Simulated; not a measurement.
**CuAgF5 (element-swapped structure): how the settings move a single-point run**

Aim: see which settings change the result for CuAgF5 (element-swapped structure), by how much, and at what cost.

Computed with an electronic-structure code (reference: DFT r2SCAN, plane waves, PAW, scalar-relativistic, no spin polarisation, unless a step's input says otherwise).

### Step 1. The system as given

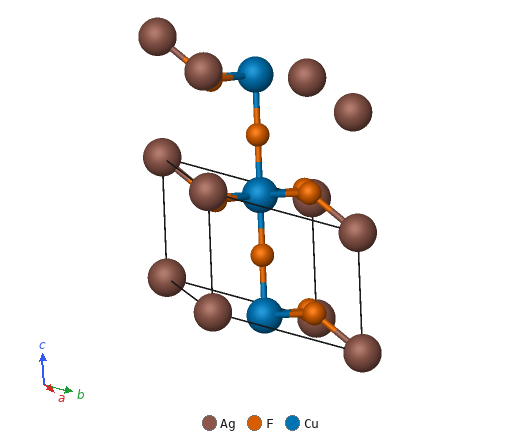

Start, viewed slightly off an axis; silver brown, fluorine orange, copper blue. 1×1×2 cells are drawn. Atoms on the faces are drawn again on the opposite ones.

Coordinates:

```
CELL_PARAMETERS angstrom
5.60365 0.00000 0.00000
0.03254 5.03974 0.00000
-0.57211 -1.13091 3.53178
ATOMIC_POSITIONS crystal
Ag 0.00000 0.00000 0.00000
F 0.13890 0.27170 0.80310
F 0.86110 0.72830 0.19690
F 0.50000 0.50000 0.50000
F 0.68600 0.14160 0.88710
F 0.31400 0.85840 0.11290
Cu 0.50000 0.50000 0.00000
```

### Step 2. The reference run

input.yaml reads:

```yaml
crystal:
  lattice:
    - [5.603649, 0.0, 0.0]
    - [0.032543, 5.039742, 0.0]
    - [-0.572107, -1.130913, 3.531777]
  atoms:
    - { symbol: Ag, position: [0.0, 0.0, 0.0] }
    - { symbol: F, position: [0.1389, 0.2717, 0.8031] }
    - { symbol: F, position: [0.8611, 0.7283, 0.1969] }
    - { symbol: F, position: [0.5, 0.5, 0.5] }
    - { symbol: F, position: [0.686, 0.1416, 0.8871] }
    - { symbol: F, position: [0.314, 0.8584, 0.1129] }
    - { symbol: Cu, position: [0.5, 0.5, 0.0] }
kpoints:
  mp_grid: { grid: [3, 4, 5], shift: [0.5, 0.5, 0.0] }
magnetization:
  spin_polarized: false
scf:
  occupations: { method: gaussian, width: 0.0538 }
hamiltonian:
  pseudopotentials: { kind: paw }
  xc: r2scan
basis:
  ecutwfc: 500
output:
  forces: true
  stress: true
  eigenvalues: true
```

Command:

```console
> dft run input.yaml --threads 1 --pin off --max-ram 2560MiB --backend cpu --events-out ev --progress --plain --runs-dir out
```

What it wrote, shortened:

```text
Warning: RAYON_NUM_THREADS=1 ignored (pool sized by the plan → 1); use --threads N
[...]
Pseudopotentials: kind: paw
Pseudopotential: Ag, paw, valence charge 19, recommended cutoff 500 eV (meta_gga), Ag.paw
Pseudopotential: F, paw, valence charge 7, recommended cutoff 500 eV (meta_gga), F.paw
Pseudopotential: Cu, paw, valence charge 19, recommended cutoff 500 eV (meta_gga), Cu.paw
Functional definition: r2SCAN
[...]
Crystal: 7 atoms, lattice volume = 99.741 Å³
Basis set: ecut = 500 eV, 2531 PW (Γ), exchange–correlation on 180×160×120 points (64 copies of the dense FFT grid, shifted against one another)
Bands: 44, of which v1, the nominal top of the filled ones, is band 37 counted from 1 (36 counted from 0)
Symmetry: 2 space group operations
Space group: P-1 (ITA 2), of the structure as read, at distance tolerance 4.6e-5 Å
k-points: 30 of 60
[...]
SCF iter   1: F=—  HF=-18279.253963 eV  |F-HF|=—  |Δ(HF+E_count)|=         —  Δρ=2.17e-2  dr2=3.52e-1  dr2_τ=2.10e-1  ethr=1.77e-3  ⟨swp⟩=6.0  Hψ=5202  notcnv=0  defer=1
[...]
SCF iter  12: F=-18279.267973 eV  HF=-18279.267973 eV  |F-HF|=8.31e-8  |Δ(HF+E_count)|=   6.32e-8  Δρ=1.18e-5  dr2=9.01e-8  dr2_τ=3.78e-9  ethr=1.37e-10  ⟨swp⟩=8.8  Hψ=6288  notcnv=0
[...]
SCF converged after 12 iterations
Free energy (F): -18279.267973 eV
[...]
E sigma→0 (E₀):  -18279.264988 eV
Entropy (-TS):   -0.005970 eV (-0.853 meV/atom)
Fermi energy:    2.888645 eV
[...]
--- Forces (eV/Å), atoms counted from 1 ---
  atom   1  Ag     0.00000000     0.00000000     0.00000000
  atom   2  F      0.43603184    -0.00720563     0.07620081
  atom   3  F     -0.43603184     0.00720563    -0.07620081
  atom   4  F      0.00000000     0.00000000     0.00000000
  atom   5  F     -0.63448748     0.61183785     0.09094440
  atom   6  F      0.63448748    -0.61183785    -0.09094440
  atom   7  Cu     0.00000000     0.00000000     0.00000000
[...]
--- Stress (GPa, compression-positive) ---
       -3.153038      -0.182857      -0.136524
       -0.182868      -4.971196      -0.350787
       -0.136548      -0.350782      -4.551402
  P = ⅓ Tr σ = -4.2252 GPa (-42.252 kbar)
--- Band table (eV; the first three rows and the last of 30) ---
[...]
```

Wall time 11 s (1 thread of an x86-64 CPU, shared host); peak memory 0.75 GiB.

### Step 3. Variant: occupations.width 0.025, xc rpbe, ecutwfc 600 eV

Edit input.yaml of step 2 so:

```diff
@@ -18,8 +18,8 @@
 scf:
-  occupations: { method: gaussian, width: 0.0538 }
+  occupations: { method: gaussian, width: 0.025 }
 hamiltonian:
   pseudopotentials: { kind: paw }
-  xc: r2scan
+  xc: rpbe
 basis:
-  ecutwfc: 500
+  ecutwfc: "600 eV"
 output:
@@ -28 +28,5 @@
   eigenvalues: true
+  write_density: true
+  write_potential: true
+  elf: true
+  volumetric_format: npy
```

Command:

```console
> dft run input.yaml --threads 1 --pin off --max-ram 2560MiB --backend cpu --events-out ev --progress --plain --runs-dir out
```

What it wrote, shortened:

```text
Warning: RAYON_NUM_THREADS=1 ignored (pool sized by the plan → 1); use --threads N
[...]
[... 1 set-up line as earlier in the session ...]
Pseudopotential: Ag, paw, valence charge 19, recommended cutoff 420 eV (normal), Ag.paw
Pseudopotential: F, paw, valence charge 7, recommended cutoff 420 eV (normal), F.paw
Pseudopotential: Cu, paw, valence charge 19, recommended cutoff 420 eV (normal), Cu.paw
Functional definition: RPBE
[...]
Crystal: 7 atoms, lattice volume = 99.741 Å³
Basis set: ecut = 600 eV, 3343 PW (Γ), exchange–correlation on 90×90×60 points (8 copies of the dense FFT grid, shifted against one another)
Bands: 44, of which v1, the nominal top of the filled ones, is band 37 counted from 1 (36 counted from 0)
[... 2 set-up lines as earlier in the session ...]
k-points: 30 of 60
[...]
SCF iter  12: F=-18276.086277 eV  HF=-18276.086277 eV  |F-HF|=3.93e-8  |Δ(HF+E_count)|=   2.34e-7  Δρ=1.19e-5  dr2=8.34e-8  ethr=1.37e-10  ⟨swp⟩=11.1  Hψ=9548  notcnv=0
[...]
SCF converged after 12 iterations
Free energy (F): -18276.086277 eV
[...]
E sigma→0 (E₀):  -18276.085340 eV
Entropy (-TS):   -0.001875 eV (-0.268 meV/atom)
Fermi energy:    3.438903 eV
[...]
--- Forces (eV/Å), atoms counted from 1 ---
  atom   1  Ag     0.00000000     0.00000000     0.00000000
  atom   2  F      0.49126646     0.32908542    -0.11299731
  atom   3  F     -0.49126646    -0.32908542     0.11299731
  atom   4  F      0.00000000     0.00000000     0.00000000
  atom   5  F     -0.88509821     0.53134433    -0.09375973
  atom   6  F      0.88509821    -0.53134433     0.09375973
  atom   7  Cu     0.00000000     0.00000000     0.00000000
[...]
--- Stress (GPa, compression-positive) ---
        5.612316      -0.426121      -0.425861
       -0.426131       3.913631      -1.706512
       -0.425868      -1.706515       3.657727
  P = ⅓ Tr σ = 4.3946 GPa (43.946 kbar)
--- Band table (eV; the first three rows and the last of 30) ---
[...]
```

Wall time 7.5 s (1 thread of an x86-64 CPU, shared host); peak memory 0.56 GiB.

Total energies don't compare across a change of functional; the pressure goes from -4.2 to 4.4 GPa and the largest force goes from 0.89 to 1.04 eV/Å. The smearing and cutoff changed too.

### Step 4. Variant: ecutwfc 29.4 Ry

Edit input.yaml of step 2 so:

```diff
@@ -23,3 +23,3 @@
 basis:
-  ecutwfc: 500
+  ecutwfc: "29.4 Ry"
 output:
```

Command:

```console
> dft run input.yaml --threads 1 --pin off --max-ram 2560MiB --backend cpu --events-out ev --progress --plain --runs-dir out
```

What it wrote, shortened:

```text
Warning: basis.ecutwfc = 400.00737781602356 eV is below the records' recommended 500 eV, and the density's cutoff is lower with it unless basis.ecutrho_ratio is high enough to keep the records' density cutoff: compare with a run at a higher cutoff
Warning: RAYON_NUM_THREADS=1 ignored (pool sized by the plan → 1); use --threads N
[...]
[... 5 set-up lines as earlier in the session ...]
[...]
Crystal: 7 atoms, lattice volume = 99.741 Å³
Basis set: ecut = 400.00737781602356 eV, 1813 PW (Γ), exchange–correlation on 160×144×100 points (64 copies of the dense FFT grid, shifted against one another)
Bands: 44, of which v1, the nominal top of the filled ones, is band 37 counted from 1 (36 counted from 0)
[... 1 set-up line as earlier in the session ...]
[...]
SCF iter  12: F=-18279.210050 eV  HF=-18279.210051 eV  |F-HF|=6.11e-8  |Δ(HF+E_count)|=   6.30e-8  Δρ=1.12e-5  dr2=7.70e-8  dr2_τ=4.86e-9  ethr=1.37e-10  ⟨swp⟩=8.5  Hψ=6152  notcnv=0
[...]
SCF converged after 12 iterations
Free energy (F): -18279.210050 eV
[...]
E sigma→0 (E₀):  -18279.207062 eV
Entropy (-TS):   -0.005976 eV (-0.854 meV/atom)
Fermi energy:    2.888027 eV
[...]
--- Forces (eV/Å), atoms counted from 1 ---
  atom   1  Ag     0.00000000     0.00000000     0.00000000
  atom   2  F      0.43633582    -0.00638048     0.07486919
  atom   3  F     -0.43633582     0.00638048    -0.07486919
  atom   4  F      0.00000000     0.00000000     0.00000000
  atom   5  F     -0.63611023     0.61417678     0.09071472
  atom   6  F      0.63611023    -0.61417678    -0.09071472
  atom   7  Cu     0.00000000     0.00000000     0.00000000
[...]
--- Stress (GPa, compression-positive) ---
       -3.136955      -0.176461      -0.137648
       -0.176472      -4.958378      -0.355660
       -0.137693      -0.355666      -4.546520
  P = ⅓ Tr σ = -4.2140 GPa (-42.140 kbar)
--- Band table (eV; the first three rows and the last of 30) ---
[...]
```

Wall time 7.3 s (1 thread of an x86-64 CPU, shared host); peak memory 0.63 GiB.

Changing the cutoff moves the energy by +8.3 meV/atom. The lower cutoff gives the higher energy: the smaller basis describes the state less well. The log warns that the cutoff is under what these potentials recommend, so the shift is basis error. Cost: 7.3 s against 11 s.

### Step 5. Variant: starting moments, spin_polarized true

input.yaml reads:

```yaml
crystal:
  lattice:
    - [5.603649, 0.0, 0.0]
    - [0.032543, 5.039742, 0.0]
    - [-0.572107, -1.130913, 3.531777]
  atoms:
    - { symbol: Ag, position: [0.0, 0.0, 0.0], spin: 0.5 }
    - { symbol: F, position: [0.1389, 0.2717, 0.8031], spin: -1.0 }
    - { symbol: F, position: [0.8611, 0.7283, 0.1969], spin: 2.0 }
    - { symbol: F, position: [0.5, 0.5, 0.5], spin: -0.5 }
    - { symbol: F, position: [0.686, 0.1416, 0.8871], spin: -4.0 }
    - { symbol: F, position: [0.314, 0.8584, 0.1129], spin: 1.0 }
    - { symbol: Cu, position: [0.5, 0.5, 0.0], spin: -0.5 }
kpoints:
  mp_grid: { grid: [3, 4, 5], shift: [0.5, 0.5, 0.0] }
magnetization:
  spin_polarized: true
scf:
  occupations: { method: gaussian, width: 0.0538 }
hamiltonian:
  pseudopotentials: { kind: paw }
  xc: r2scan
basis:
  ecutwfc: 500
output:
  forces: true
  stress: true
  eigenvalues: true
  write_density: true
  write_potential: true
  elf: true
  volumetric_format: npy
```

Command:

```console
> dft run input.yaml --threads 1 --pin off --max-ram 2560MiB --backend cpu --events-out ev --progress --plain --runs-dir out
```

What it wrote, shortened:

```text
Warning: RAYON_NUM_THREADS=1 ignored (pool sized by the plan → 1); use --threads N
[...]
[... 5 set-up lines as earlier in the session ...]
[...]
Crystal: 7 atoms, lattice volume = 99.741 Å³
Basis set: ecut = 500 eV, 2531 PW (Γ), exchange–correlation on 180×160×120 points (64 copies of the dense FFT grid, shifted against one another)
Bands: 50, of which v1, the nominal top of the filled ones, is band 37 counted from 1 (36 counted from 0)
Symmetry: 1 space group operations
Space group: P1 (ITA 1), of the structure as read, at distance tolerance 4.6e-5 Å
[...]
Magnetization: -1.0000 μB (36.0000 up, 37.0000 down)
Absolute magnetization: 1.0912 μB (∫|ρ↑−ρ↓|, with the PAW one-centre terms)
Spin contamination: 0.0177 ħ² per cell (⟨S²⟩ above its minimum at these occupations)
[...]
Free energy (F): -18279.526954 eV
[...]
E sigma→0 (E₀):  -18279.526954 eV
Entropy (-TS):   -0.000001 eV (-0.000 meV/atom)
Fermi energy:    3.155438 eV
[...]
--- Forces (eV/Å), atoms counted from 1 ---
  atom   1  Ag    -0.00000376     0.00000648     0.00000096
  atom   2  F      0.31206324    -0.13188425     0.08230335
  atom   3  F     -0.31206980     0.13188302    -0.08230763
  atom   4  F     -0.00000199     0.00000242     0.00000047
  atom   5  F     -0.44214993     0.39150191     0.06210428
  atom   6  F      0.44215117    -0.39150829    -0.06210537
  atom   7  Cu     0.00000724    -0.00000360     0.00000266
[...]
--- Stress (GPa, compression-positive) ---
       -3.023585      -0.345634      -0.229923
       -0.346046      -4.601920      -0.006342
       -0.228872      -0.006272      -3.807096
  P = ⅓ Tr σ = -3.8109 GPa (-38.109 kbar)
--- Band table (eV; the first three rows and the last of 60) ---
[...]
```

Wall time 80 s (1 thread of an x86-64 CPU, shared host); peak memory 0.79 GiB.

Changing the spin polarisation moves the energy by -37.0 meV/atom, and the pressure goes from -4.2 to -3.8 GPa, the absolute moment goes from 0.00 to 1.09 μB and the largest force goes from 0.89 to 0.59 eV/Å. The runs ended in different states; this one is the lower.

### Step 6. Changed: starting moments, spin_polarized true, hubbard.sites [{species: Ag, l: d, u_eff: 1.0}], hubbard.double_counting fll

input.yaml reads:

```yaml
crystal:
  lattice:
    - [5.603649, 0.0, 0.0]
    - [0.032543, 5.039742, 0.0]
    - [-0.572107, -1.130913, 3.531777]
  atoms:
    - { symbol: Ag, position: [0.0, 0.0, 0.0], spin: 0.2 }
    - { symbol: F, position: [0.1389, 0.2717, 0.8031], spin: 0.2 }
    - { symbol: F, position: [0.8611, 0.7283, 0.1969], spin: 0.2 }
    - { symbol: F, position: [0.5, 0.5, 0.5], spin: 0.2 }
    - { symbol: F, position: [0.686, 0.1416, 0.8871], spin: 0.2 }
    - { symbol: F, position: [0.314, 0.8584, 0.1129], spin: 0.2 }
    - { symbol: Cu, position: [0.5, 0.5, 0.0], spin: 0.2 }
kpoints:
  mp_grid: { grid: [3, 4, 5], shift: [0.5, 0.5, 0.0] }
magnetization:
  spin_polarized: true
scf:
  occupations: { method: gaussian, width: 0.0538 }
hamiltonian:
  pseudopotentials: { kind: paw }
  xc: r2scan
  hubbard: { sites: [{ species: Ag, l: d, u_eff: 1.0 }], double_counting: fll }
basis:
  ecutwfc: 500
output:
  forces: true
  stress: true
  eigenvalues: true
```

Command:

```console
> dft run input.yaml --threads 1 --pin off --max-ram 2560MiB --backend cpu --events-out ev --progress --plain --runs-dir out
```

What it wrote, shortened:

```text
Warning: RAYON_NUM_THREADS=1 ignored (pool sized by the plan → 1); use --threads N
Ag: projections on atomic orbitals take those of the free atom [Ar 3d10] 4s2 4p6 4d10 5s1, of charge +0.00 (hamiltonian.pseudopotentials.projection_atoms); the dataset's partial waves leave at most 1.2e-5 of an orbital's norm unspanned inside its sphere
F: projections on atomic orbitals take those of the free atom [He] 2s2 2p5, of charge +0.00 (hamiltonian.pseudopotentials.projection_atoms); the dataset's partial waves leave at most 1.6e-8 of an orbital's norm unspanned inside its sphere
Cu: projections on atomic orbitals take those of the free atom [Ne] 3s2 3p6 3d10 4s1, of charge +0.00 (hamiltonian.pseudopotentials.projection_atoms); the dataset's partial waves leave at most 2.0e-6 of an orbital's norm unspanned inside its sphere
[...]
[... 1 set-up line as earlier in the session ...]
[...]
Absolute magnetization: 1.0976 μB (∫|ρ↑−ρ↓|, with the PAW one-centre terms)
Spin contamination: 0.0187 ħ² per cell (⟨S²⟩ above its minimum at these occupations)
[...]
Free energy (F): -18279.243550 eV
[...]
E sigma→0 (E₀):  -18279.243550 eV
Entropy (-TS):   -0.000001 eV (-0.000 meV/atom)
Fermi energy:    3.130774 eV
[...]
--- Forces (eV/Å), atoms counted from 1 ---
  atom   1  Ag     0.00000000     0.00000000     0.00000000
  atom   2  F      0.33323407    -0.09815370     0.06868596
  atom   3  F     -0.33323407     0.09815370    -0.06868596
  atom   4  F      0.00000000     0.00000000     0.00000000
  atom   5  F     -0.47971142     0.41233685     0.05460431
  atom   6  F      0.47971142    -0.41233685    -0.05460431
  atom   7  Cu     0.00000000     0.00000000     0.00000000
[...]
--- Stress (GPa, compression-positive) ---
       -2.829821      -0.352255      -0.226815
       -0.352235      -4.436628      -0.103462
       -0.226858      -0.103415      -3.811814
  P = ⅓ Tr σ = -3.6928 GPa (-36.928 kbar)
--- Band table (eV; the first three rows and the last of 60) ---
[...]
Occupation matrices written to <dir>
```

Wall time 3.7 min (1 thread of an x86-64 CPU, shared host); peak memory 1.3 GiB.

Changing the spin polarisation and Hubbard U moves the energy by +3.5 meV/atom, and the pressure goes from -4.2 to -3.7 GPa, the absolute moment goes from 0.00 to 1.10 μB and the largest force goes from 0.89 to 0.63 eV/Å. The U term adds an energy of its own, so the shift says nothing about which run is better. Cost: 77 SCF cycles against 12, 3.7 min against 11 s.

### Step 7. Side by side

```csv
run,ending,energy change,pressure (GPa),gap (eV),abs. moment (μB),force (eV/Å),cycles,time
reference,converged,0,-4.2,0.00,0.00,0.89,12,11 s
"1: occupations.width 0.025, xc rpbe, ecutwfc 600 eV",converged,not comparable,4.4,0.00,0.00,1.04,12,7.5 s
2: ecutwfc 29.4 Ry,converged,+8.3 meV/atom,-4.2,0.00,0.00,0.89,12,7.3 s
"3: starting moments, spin_polarized true",converged,-37.0 meV/atom,-3.8,-,1.09,0.59,25,80 s
"4: starting moments, spin_polarized true, hubbard.sites [{species: Ag, l: d, u_eff: 1.0}], hubbard.double_counting fll",converged,+3.5 meV/atom (U changed: no physical gain or loss),-3.7,-,1.10,0.63,77,3.7 min
```

Times don't compare one to one where runs were asked for different outputs or read a saved state (see the inputs); cycles may leave out searches for a lower state.

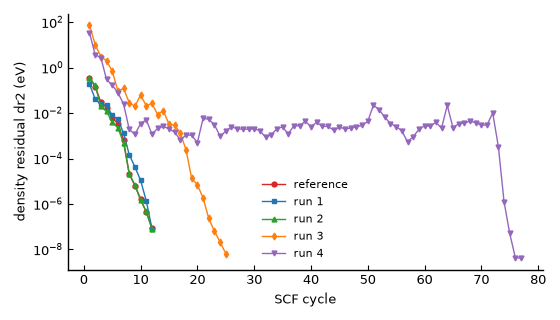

Residual by cycle in the longest SCF loop of each run; runs are numbered as in the table.

Of the converged runs whose energies compare with the reference's, «starting moments, spin_polarized true» moves the energy most (-37.0 meV/atom). Run 2 ran under the cutoff that the potentials recommend, as the log warns, so basis error is mixed into its values. A changed U is a change of model: its shifts are not errors of convergence.

Caveats on the reference run: it is run without spin, though an odd electron count or open d shells could carry moments; its mesh is coarse for a cell with so small a gap or none; the structure is made up and not relaxed.
